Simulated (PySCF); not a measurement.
**Excited-state calculation, with input and output: C5H4O2S**

The run: excited-state calculation of C5H4O2S, SMILES O=COc1cccs1. Method and program: TDDFT wB97X-D/def2-SVPD, vertical, gas phase, core orbitals frozen in the response (PySCF 2.14.0).

The geometry comes from this level: PBE0-D3(BJ)/def2-SVP. It belongs to a series of runs on one base structure; here: H on C replaced by OCHO.

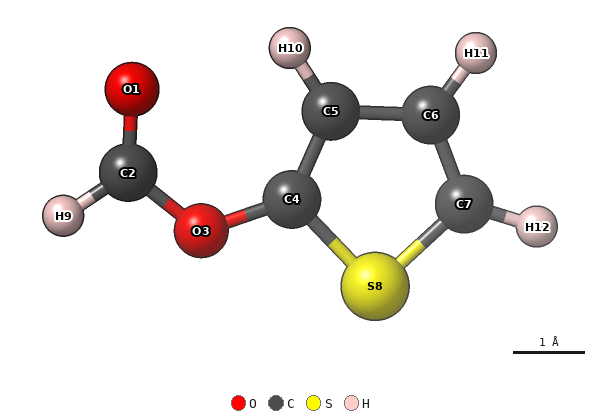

Fig. 1: The structure (ball-and-stick view, seen on its broad side; atoms are numbered from 1 in the order of the input). Bond lengths as drawn: C–C 1.37 to 1.43 Å, C–H 1.09 to 1.11 Å, C–O 1.19 to 1.36 Å and C–S 1.72 to 1.73 Å.

### Input file
```
{"job": {"kind": "uv", "xc": "wB97X-D", "basis": "def2-SVPD", "dynamic": true, "nstates": 6, "ntriplets": 0}, "charge": 0, "multiplicity": 1}
O      2.464084     1.031817     0.923755
C      2.640527    -0.076638     0.521983
O      1.719327    -0.882441    -0.036932
C      0.423269    -0.499652    -0.216456
C     -0.247025     0.656321     0.088866
C     -1.614892     0.572130    -0.303939
C     -1.940015    -0.621603    -0.885848
S     -0.588149    -1.682247    -0.973433
H      3.601401    -0.627601     0.544240
H      0.221353     1.512068     0.566915
H     -2.333180     1.379373    -0.155476
H     -2.905059    -0.944671    -1.272681
```

The first line tells a small driver script what to run in PySCF; the rest is the geometry in Å.

Command:
```bash
OMP_NUM_THREADS=1 python <driver script> task.json out
```

### Output
```
coarse grid: 11712 points
cycle   1  E = -740.8034099383  dE =  1.864e+00  |g| = 8.992e-01  |ddm| = 6.410e+00
cycle   2  E = -740.6675890690  dE =  1.358e-01  |g| = 1.295e+00  |ddm| = 2.519e+00
cycle   3  E = -740.9732017505  dE = -3.056e-01  |g| = 1.588e-01  |ddm| = 1.554e+00
cycle   4  E = -740.9771873099  dE = -3.986e-03  |g| = 6.811e-02  |ddm| = 2.265e-01
cycle   5  E = -740.9780663838  dE = -8.791e-04  |g| = 1.119e-02  |ddm| = 1.117e-01
cycle   6  E = -740.9780967473  dE = -3.036e-05  |g| = 5.358e-03  |ddm| = 3.589e-02
cycle   7  E = -740.9781043408  dE = -7.593e-06  |g| = 1.424e-03  |ddm| = 1.842e-02
final grid: 111696 points
cycle   8  E = -741.0768726212  dE = -9.805e-05  |g| = 4.938e-03  |ddm| = 1.783e-01
cycle   9  E = -741.0768743934  dE = -1.772e-06  |g| = 4.377e-03  |ddm| = 2.784e-02
cycle  10  E = -741.0768788015  dE = -4.408e-06  |g| = 1.077e-03  |ddm| = 1.047e-02
cycle  11  E = -741.0768790231  dE = -2.216e-07  |g| = 4.977e-04  |ddm| = 2.676e-03
cycle  12  E = -741.0768790776  dE = -5.452e-08  |g| = 1.483e-04  |ddm| = 9.602e-04
cycle  13  E = -741.0768790830  dE = -5.341e-09  |g| = 3.846e-05  |ddm| = 3.760e-04
cycle  14  E = -741.0768790835  dE = -5.327e-10  |g| = 1.416e-05  |ddm| = 1.370e-04
```

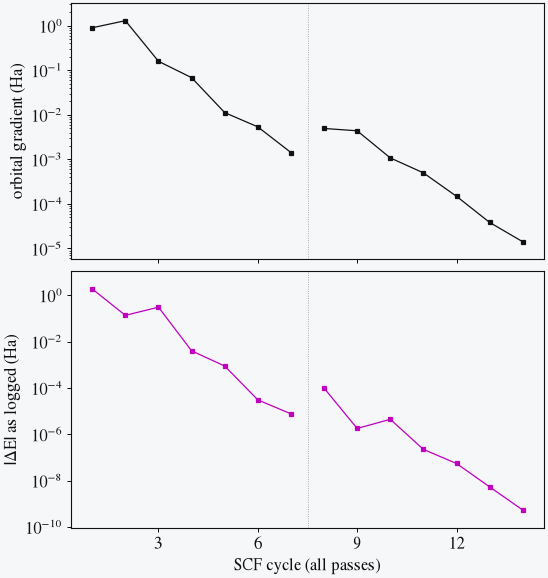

Fig. 2: Convergence of the self-consistent field: orbital gradient and size of the energy change against the SCF cycle. The dotted line marks the change from a coarse to the final integration grid. The first 7 cycles use a coarse grid, the final grid takes over at cycle 8, and the field converges after 14 cycles in all.

```
converged SCF energy = -741.0768790835

Static polarisability (au): isotropic 81.829, principal 51.270 88.533 105.684

Singlet excitations
state   eV       nm        f      main configurations
  1   5.2821    234.7   0.22443   H->L 0.95
  2   5.7462    215.8   0.00179   H-2->L 0.66, H-2->L+2 0.31
  3   5.8961    210.3   0.02990   H->L+1 0.48, H-1->L 0.30
  4   5.8976    210.2   0.04450   H-1->L 0.45, H->L+1 0.34
  5   6.3447    195.4   0.00013   H-1->L+1 0.77
  6   6.4503    192.2   0.02478   H->L+2 0.88
```

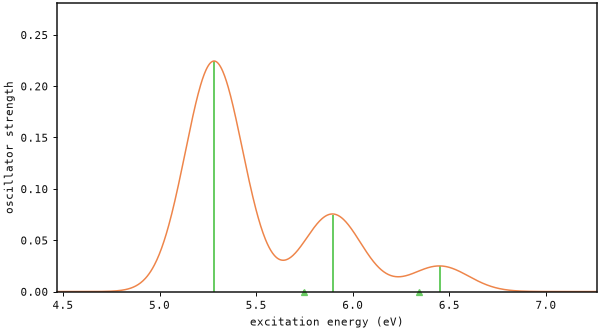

Fig. 3: Computed excitations as sticks (degenerate states added up, dark ones marked on the axis), with a Gaussian envelope of 0.35 eV full width at half maximum, scaled to the tallest. Of the 6 states the lowest lies at 5.28 eV (f = 0.224); the strongest line is at 5.28 eV, or 235 nm (f = 0.224).

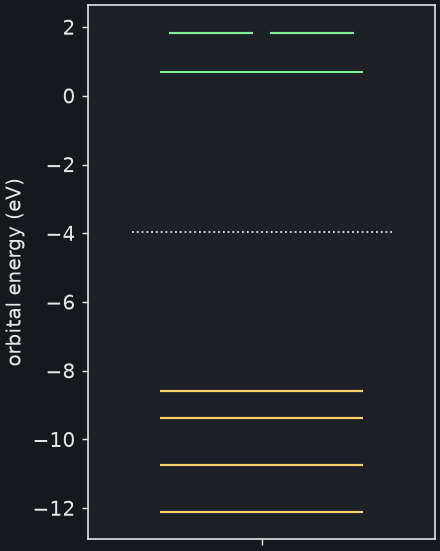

Fig. 4: Orbital energies near the frontier; the dotted line parts filled from empty levels, and levels within 0.02 eV of each other stand side by side. Highest filled −8.59 eV, lowest empty 0.68 eV, 9.27 eV apart.

### Key numbers

```csv
quantity,value
outcome,converged
total energy,−741.076879 hartree
HOMO,−8.59 eV
LUMO,0.68 eV
dipole moment,1.17 D
mean polarisability,81.83 a.u.
lowest excitation,5.28 eV
hardware,"1 CPU thread, shared host"
wall time,92 s
peak memory,0.89 GiB
```
